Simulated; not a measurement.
**Single-point calculation of MoSe**

The run: single-point calculation of MoSe (2 atoms in the cell). Method and program: DFT PBE+U, scalar-relativistic, plane waves, PAW, Ueff = 5 eV on Mo d, spin-polarised.

The structure was built on a prototype by a generator; it need not be a known phase. It belongs to a series of runs on one base structure; here: large parallel starting moments. Figures and captions count atoms from 1; the log counts them from 0 in places.

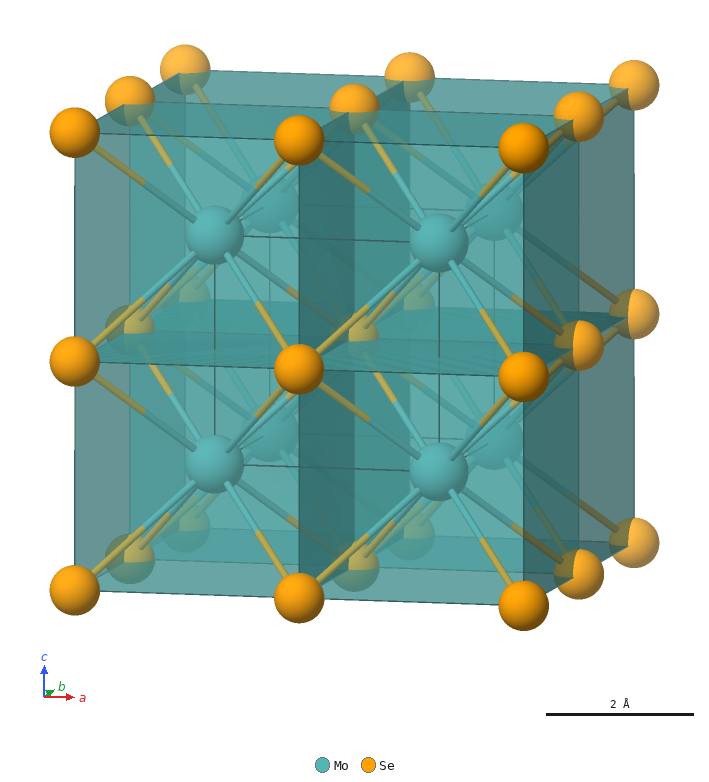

Fig. 1: The structure as given in the input (polyhedral view of the cell of the calculation, seen slightly off an axis; polyhedra are completed across the faces of the cell).

### Summary

| quantity | value |
| --- | --- |
| outcome | converged |
| space group (tolerance 0.01 Å) | Pm-3m (221) |
| electrons treated | 30 |
| free energy | −10419.4575 eV |
| Fermi energy | 19.851 eV |
| gap on the k-point mesh | none (metallic) |
| net moment of the cell | 3.71 μB |
| integrated absolute moment | 4.09 μB |
| pressure | 50.17 GPa |
| largest force (length of the vector) | under 0.001 eV/Å |
| hardware | 1 thread of Intel Xeon @ 2.70GHz, 189 GiB of memory available, shared host |
| wall time | 2 min |
| peak memory | 1.2 GiB |

The electronic state found may not be the lowest one. The cell is under a pressure of 50 GPa at this level, so it is not at its equilibrium volume.

### The input
```yaml
crystal:
  lattice:
    - [3.1462013394, 0.0, 0.0]
    - [0.0, 3.1462013394, 0.0]
    - [0.0, 0.0, 3.1462013394]
  atoms:
    - { symbol: Mo, position: [0.0, 0.0, 0.0], spin: 3.5 }
    - { symbol: Se, position: [0.5, 0.5, 0.5] }
basis:
  ecutwfc: 420
kpoints:
  mp_grid: { grid: [14, 14, 14] }
hamiltonian:
  xc: pbe
  hubbard: { sites: [{ species: Mo, l: d, u_eff: 5.0 }] }
scf:
  occupations: { method: gaussian, width: 0.05 }
output:
  forces: true
  stress: true
  eigenvalues: true
  populations: true
magnetization:
  spin_polarized: true
```

Run as:
```bash
dft run input.yaml --threads 1 --pin off --max-ram 2560MiB --backend cpu --events-out ev --progress --plain --runs-dir out
```

### Output
```
Mo: projections on atomic orbitals take those of the free atom [Ar 3d10] 4s2 4p6 4d5 5s1, of charge +0.00 (hamiltonian.pseudopotentials.projection_atoms); the dataset's partial waves leave at most 6.0e-6 of an orbital's norm unspanned inside its sphere
Se: projections on atomic orbitals take those of the free atom [Ar] 3d10 4s2 4p4, of charge +0.00 (hamiltonian.pseudopotentials.projection_atoms); the dataset's partial waves leave at most 2.3e-6 of an orbital's norm unspanned inside its sphere
Engine: dft, x86_64-unknown-linux-gnu
Pseudopotentials: kind: paw
Pseudopotential: Mo, paw, valence charge 14, recommended cutoff 420 eV (normal), Mo.paw
Pseudopotential: Se, paw, valence charge 16, recommended cutoff 420 eV (normal), Se.paw
Functional definition: PBE
  parameter kappa = 0.804
  parameter beta = 0.06672455060314922
  exchange = pbe_x(kappa = kappa, mu = beta*pi^2/3)
  correlation = pbe_c(beta = beta)
Crystal: 2 atoms, lattice volume = 31.143 Å³
Basis set: ecut = 420 eV, 619 PW (Γ), exchange–correlation on 48×48×48 points (8 copies of the dense FFT grid, shifted against one another)
Bands: 21, of which v1, the nominal top of the filled ones, is band 15 counted from 1 (14 counted from 0)
Symmetry: 48 space group operations
Space group: Pm-3m (ITA 221), of the structure as read, at distance tolerance 3.1e-5 Å
Magnetic group: BNS 221.92 (UNI 1594), of the structure as read, at distance tolerance 3.1e-5 Å
k-points: 120 of 2744
Non-local potential: Mo, projectors of the file, l = 0: 3, l = 1: 2, l = 2: 2, l = 3: 1
Non-local potential: Se, projectors of the file, l = 0: 2, l = 1: 2, l = 2: 3, l = 3: 1
PAW form: soft (Blöchl's): semilocal exchange-correlation on the pseudo side does not see the compensation charge
PAW one-centre angular grid: Mo, 590 points (default); XC on 64 Gauss nodes
PAW one-centre angular grid: Se, 590 points (default); XC on 64 Gauss nodes
Initial density: superposition of atomic densities (chi_scale 0.1, normalization cell)
Starting moments: Σ|m| = 3.5 μB on 1 of 2 sites
Initial wavefunctions: pseudopotential atomic-orbital guess
Functional: x = pbe(κ = 0.804, μ = 0.2195149727645171), c = pbe(β = 0.06672455060314922)
iter 1 solved again at ethr=2.49e-3 eV; its pass at ethr=3.10e-3 eV (dr2=7.48e-1 eV) is discarded
SCF iter   1: F=—  HF=-10419.050447 eV  |F-HF|=—  |Δ(HF+E_count)|=         —  Δρ=6.53e-2 (↑6.53e-2 ↓5.49e-2)  dr2=7.47e-1  dr2_m=9.33e-1  M=3.326 μB ∫|m|=3.548 μB  β_m=0.30  ethr=2.49e-3  ⟨swp⟩=1.0  Hψ=29485  notcnv=0
preconditioner: auto → none  [metal: Δε(μ)=0.013 eV  Ē_g=11.460 eV  σ=0.050 eV  W_gap=0.14  n_scr=6 (ndim 8)  ℏωp=23.0 eV  f_vac=0.000  D(μ)=1.46/eV (n_scr^D=18)  sad-step TF]
SCF iter   2: F=—  HF=-10419.182121 eV  |F-HF|=—  |Δ(HF+E_count)|=   1.32e-1  Δρ=4.36e-2 (↑4.36e-2 ↓4.04e-2)  dr2=3.04e-1  dr2_m=4.58e-1  M=3.354 μB ∫|m|=3.637 μB  β_m=0.30  ethr=2.49e-3  ⟨swp⟩=2.0  Hψ=6302  notcnv=0
SCF iter   3: F=—  HF=-10419.249140 eV  |F-HF|=—  |Δ(HF+E_count)|=   6.70e-2  Δρ=2.95e-2 (↑2.56e-2 ↓2.95e-2)  dr2=8.18e-3  dr2_m=2.14e-1  M=3.371 μB ∫|m|=3.714 μB  β_m=1.00  ethr=1.01e-3  ⟨swp⟩=2.1  Hψ=8058  notcnv=0  defer=26
SCF iter   4: F=—  HF=-10419.437630 eV  |F-HF|=—  |Δ(HF+E_count)|=   1.88e-1  Δρ=4.76e-3 (↑4.26e-3 ↓4.76e-3)  dr2=1.85e-3  dr2_m=5.26e-3  M=3.494 μB ∫|m|=3.896 μB  β_m=1.00  ethr=2.73e-5  ⟨swp⟩=2.2  Hψ=10561  notcnv=0  defer=134
SCF iter   5: F=—  HF=-10419.444489 eV  |F-HF|=—  |Δ(HF+E_count)|=   6.86e-3  Δρ=2.41e-3 (↑2.28e-3 ↓2.41e-3)  dr2=1.71e-3  dr2_m=1.09e-3  M=3.571 μB ∫|m|=3.975 μB  β_m=1.00  ethr=6.16e-6  ⟨swp⟩=2.0  Hψ=10440  notcnv=0  defer=135
SCF iter   6: F=—  HF=-10419.447272 eV  |F-HF|=—  |Δ(HF+E_count)|=   2.78e-3  Δρ=1.04e-3 (↑7.51e-4 ↓1.04e-3)  dr2=2.70e-4  dr2_m=1.56e-4  M=3.603 μB ∫|m|=4.004 μB  β_m=0.30  ethr=5.72e-6  ⟨swp⟩=2.0  Hψ=9826  notcnv=0  defer=137
Mixer restart at iter 6: flushing history
spin-set hold released at iteration 6 (site moments contracting): the magnetisation degrees of freedom join the quasi-Newton model from the next iteration; the mixer history was flushed
SCF iter   7: F=—  HF=-10419.449183 eV  |F-HF|=—  |Δ(HF+E_count)|=   1.91e-3  Δρ=1.16e-3 (↑9.33e-4 ↓1.16e-3)  dr2=9.17e-5  dr2_m=2.80e-4  M=3.621 μB ∫|m|=4.019 μB  β_m=0.65  ethr=9.01e-7  ⟨swp⟩=2.0  Hψ=8265  notcnv=0  defer=137
SCF iter   8: F=—  HF=-10419.455957 eV  |F-HF|=—  |Δ(HF+E_count)|=   6.77e-3  Δρ=9.72e-4 (↑9.47e-4 ↓9.72e-4)  dr2=4.06e-5  dr2_m=2.46e-4  M=3.678 μB ∫|m|=4.072 μB  β_m=0.82  ethr=3.06e-7  ⟨swp⟩=2.1  Hψ=8980  notcnv=0  defer=137
SCF iter   9: F=—  HF=-10419.457358 eV  |F-HF|=—  |Δ(HF+E_count)|=   1.40e-3  Δρ=5.69e-4 (↑3.54e-4 ↓5.69e-4)  dr2=1.60e-4  dr2_m=4.06e-5  M=3.700 μB ∫|m|=4.093 μB  β_m=0.79  ethr=1.35e-7  ⟨swp⟩=2.1  Hψ=9459  notcnv=0  defer=134
SCF iter  10: F=—  HF=-10419.457508 eV  |F-HF|=—  |Δ(HF+E_count)|=   1.50e-4  Δρ=3.60e-4 (↑3.60e-4 ↓1.37e-4)  dr2=9.98e-5  dr2_m=5.48e-6  M=3.705 μB ∫|m|=4.101 μB  β_m=0.62  ethr=1.35e-7  ⟨swp⟩=2.0  Hψ=8406  notcnv=0  defer=134
SCF iter  11: F=—  HF=-10419.457488 eV  |F-HF|=—  |Δ(HF+E_count)|=   2.08e-5  Δρ=8.89e-5 (↑8.89e-5 ↓5.27e-5)  dr2=2.37e-6  dr2_m=1.04e-6  M=3.706 μB ∫|m|=4.102 μB  β_m=0.81  ethr=1.35e-7  ⟨swp⟩=2.0  Hψ=8086  notcnv=0  defer=134
SCF iter  12: F=—  HF=-10419.457489 eV  |F-HF|=—  |Δ(HF+E_count)|=   1.33e-6  Δρ=2.62e-5 (↑2.62e-5 ↓1.67e-5)  dr2=7.62e-8  dr2_m=1.03e-7  M=3.706 μB ∫|m|=4.102 μB  β_m=0.91  ethr=3.33e-10  ⟨swp⟩=4.6  Hψ=20131  notcnv=0
SCF iter  13: F=-10419.457489 eV  HF=-10419.457489 eV  |F-HF|=6.59e-9  |Δ(HF+E_count)|=   3.99e-7  Δρ=4.97e-6 (↑4.97e-6 ↓4.52e-6)  dr2=3.37e-9  dr2_m=5.01e-9  M=3.706 μB ∫|m|=4.103 μB  ethr=2.54e-10  ⟨swp⟩=5.0  Hψ=19586  notcnv=0
SCF 1 converged in 13 iterations: F = -10419.457489 eV  dr2 = 3.37e-9
  greatest PAW one-centre occupation: 1.000 electrons in one spin orbital (limit 2), on the Se atom at site 1 (counted from 0), in its partial waves of l = 2
Symmetry: 12 space group operations
k-points: 288 of 2744
Initial density: read from a saved state, or passed on in memory by an earlier SCF of this step, an earlier step, the calling program or the single point that the run made first
Starting moments: Σ|m| = 3.5 μB on 1 of 2 sites; this step starts from the density that it was given
SCF iter   1: F=—  HF=-10418.418733 eV  |F-HF|=—  |Δ(HF+E_count)|=         —  Δρ=4.16e-2 (↑4.16e-2 ↓1.05e-2)  dr2=3.31e-1  dr2_m=1.53e-1  M=3.243 μB ∫|m|=3.445 μB  ethr=3.33e-6  ⟨swp⟩=1.1  Hψ=89276  notcnv=0
preconditioner: auto → none  [metal: Δε(μ)=0.008 eV  Ē_g=11.567 eV  σ=0.050 eV  W_gap=0.09  n_scr=6 (ndim 8)  ℏωp=23.0 eV  f_vac=0.000  D(μ)=1.38/eV (n_scr^D=18)]
SCF iter   2: F=—  HF=-10419.408804 eV  |F-HF|=—  |Δ(HF+E_count)|=         —  Δρ=8.83e-3 (↑8.83e-3 ↓2.46e-3)  dr2=2.12e-2  dr2_m=6.29e-3  M=3.399 μB ∫|m|=3.835 μB  ethr=3.33e-6  ⟨swp⟩=1.0  Hψ=61969  notcnv=0
SCF iter   3: F=—  HF=-10419.453797 eV  |F-HF|=—  |Δ(HF+E_count)|=   4.50e-2  Δρ=1.73e-3 (↑1.45e-3 ↓1.73e-3)  dr2=6.07e-4  dr2_m=6.06e-4  M=3.656 μB ∫|m|=4.053 μB  ethr=3.33e-6  ⟨swp⟩=1.0  Hψ=37954  notcnv=0
SCF iter   4: F=—  HF=-10419.457489 eV  |F-HF|=—  |Δ(HF+E_count)|=   3.69e-3  Δρ=6.68e-5 (↑6.68e-5 ↓5.19e-5)  dr2=1.63e-6  dr2_m=5.77e-7  M=3.706 μB ∫|m|=4.102 μB  ethr=2.02e-6  ⟨swp⟩=1.0  Hψ=28459  notcnv=0
SCF iter   5: F=-10419.457489 eV  HF=-10419.457489 eV  |F-HF|=2.45e-9  |Δ(HF+E_count)|=   4.78e-7  Δρ=4.30e-6 (↑4.30e-6 ↓2.05e-6)  dr2=5.43e-9  dr2_m=9.49e-10  M=3.706 μB ∫|m|=4.103 μB  ethr=3.33e-10  ⟨swp⟩=1.8  Hψ=33840  notcnv=0
iter 6 did not close the SCF: its close was put off until two iterations running show no level that it waits for move by more than its bar (scf_convergence_deferred on its scf_iter line)
SCF iter   6: F=-10419.457489 eV  HF=-10419.457489 eV  |F-HF|=2.44e-9  |Δ(HF+E_count)|=  8.37e-11  Δρ=4.31e-6 (↑4.31e-6 ↓2.05e-6)  dr2=5.43e-9  dr2_m=9.55e-10  M=3.706 μB ∫|m|=4.103 μB  ethr=1.81e-11  ⟨swp⟩=1.0  Hψ=40558  notcnv=0
SCF iter   7: F=-10419.457489 eV  HF=-10419.457489 eV  |F-HF|=4.91e-10  |Δ(HF+E_count)|=  1.78e-10  Δρ=9.83e-7 (↑9.83e-7 ↓5.02e-7)  dr2=4.71e-10  dr2_m=3.50e-11  M=3.706 μB ∫|m|=4.103 μB  ethr=1.81e-11  ⟨swp⟩=1.0  Hψ=35147  notcnv=0
SCF 2 converged in 7 iterations: F = -10419.457489 eV  dr2 = 4.71e-10
an SCF from another whole filling of 1 corrected shell (2 electrons), with 36 of the crystal's symmetry operations given up (288 k-points in place of 120), reached no lower state that the run goes on to. This is no proof of a minimum. Whole fillings of corrected shells: 1 of 1 tried, 0 with no close
SCF converged after 13 iterations
Magnetization: 3.7063 μB (16.8531 up, 13.1469 down)
Absolute magnetization: 4.0854 μB (∫|ρ↑−ρ↓|, with the PAW one-centre terms)
Spin contamination: 0.1840 ħ² per cell (⟨S²⟩ above its minimum at these occupations)
Per-site moments (μB) at R_I (Å): [(3.0760804195805815, 1.1239347427031738), (-0.16531883280893114, 1.1239347427031738)]
Free energy (F): -10419.457489 eV
Harris-Foulkes:  -10419.457489 eV  (|F-HF|=6.59e-9)
Internal energy: -10419.456968 eV  (E = F + TS)
E sigma→0 (E₀):  -10419.457229 eV
Entropy (-TS):   -0.000521 eV (-0.261 meV/atom)
Fermi energy:    19.850536 eV
--- Per-component energies (eV) ---
  E_band       = -304.888951
  E_kinetic    = 574.892300
  E_local      = -2608.249174  (includes V_loc(G=0)·N_el)
  E_nonlocal   = -445.838727
  E_hartree    = 1221.909094
  E_xc         = -292.417269
  E_vxc        = -333.451302  (∫ρ·V_xc dr)
  E_hubbard    = 2.577871  (on-site DFT+U / exact-exchange correction)
  E_vhub       = -7.771696  (the Hubbard potential's part of the band-sum identity)
  E_paw        = -5115.376226  (= ΣΔE_a)
  E_vpaw       = 71.713428  (= ΣTr[D̂ρ^β])
  E_aug_tail   = -0.000562  (compensation charges beyond the density's cutoff)
  E_ewald      = -3756.954274
  E_smearing   = -0.000521  (= −TS)
  E_closure    = 0.000000  (closes the sum)
  Σ components = -10419.457489   (vs F -10419.457489, Δ=0.00e0)
--- Forces (eV/Å), atoms counted from 1 ---
  atom   1  Mo    -0.00000000     0.00000000     0.00000000
  atom   2  Se    -0.00000000    -0.00000000    -0.00000000
  max |Σ_I F_I| component: 2.51e-30 eV/Å
--- Stress (GPa, compression-positive) ---
       50.165622      -0.000000       0.000000
        0.000000      50.165622       0.000000
        0.000000       0.000000      50.165622
  P = ⅓ Tr σ = 50.1656 GPa (501.656 kbar)
--- Band table (eV; the first three rows and the last of 240) ---
  k-point 0 ↑: bands = ["-42.1967", "-29.1226", "-29.1226", "-29.1220", "-29.1220", "-29.1220", "-16.3915", "-16.3915", "-16.3915", "2.8085", "12.4324", "12.4324", "17.3469", "17.3469", "17.3469", "17.5385", "17.5385", "17.5385", "22.1028", "28.5224", "28.5224"]
  k-point 1 ↑: bands = ["-42.1956", "-29.1226", "-29.1222", "-29.1221", "-29.1221", "-29.1220", "-16.4084", "-16.3900", "-16.3900", "2.8776", "12.4248", "12.4666", "16.6391", "16.6391", "17.2274", "17.3598", "18.2950", "18.2950", "22.5017", "28.2044", "28.7286"]
  k-point 2 ↑: bands = ["-42.1930", "-29.1224", "-29.1224", "-29.1224", "-29.1219", "-29.1210", "-16.4550", "-16.3857", "-16.3857", "3.0793", "12.3130", "12.5649", "15.9152", "15.9152", "16.7083", "17.3966", "19.1685", "19.1685", "23.3215", "27.4435", "29.3674"]
  k-point 119 ↓: bands = ["-39.9325", "-29.1496", "-29.1496", "-29.1496", "-29.1402", "-29.1402", "-14.1564", "-14.1564", "-14.1564", "6.6911", "12.7669", "12.7669", "12.7669", "22.9676", "22.9676", "22.9676", "25.5612", "25.5612", "26.3158", "26.3158", "26.3158"]
Occupation matrices written to [file]
--- Löwdin populations: 2 sites ---
  site symbol       q [e]    m [muB]
     0     Mo     13.6546     3.8850
     1     Se     16.2106    -0.2563
  spilling = 0.004496 (of n_electrons = 30.000000)
```

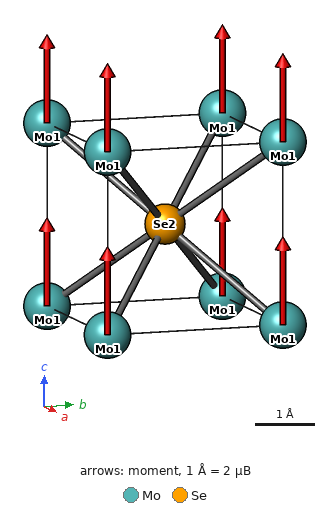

Fig. 2: Magnetic moments of the sites as red arrows (ball-and-stick view of the cell of the calculation, seen slightly off an axis; atoms are numbered from 1 in the order of the input); small moments hardly show. The run is collinear, so the axis drawn is arbitrary. Site moments: Mo1 (3.08 μB); Se2 (−0.17 μB). They are counted near the atoms and needn't add up to the moment of the cell.

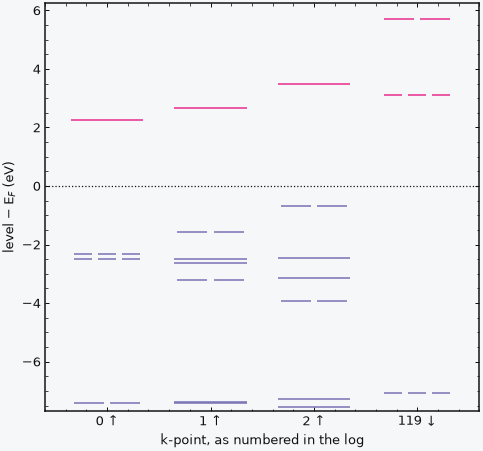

Fig. 3: Kohn–Sham levels near the Fermi level (dotted) at the few k-points that the log prints; levels within 0.02 eV of each other stand side by side. The system is metallic on the full mesh.
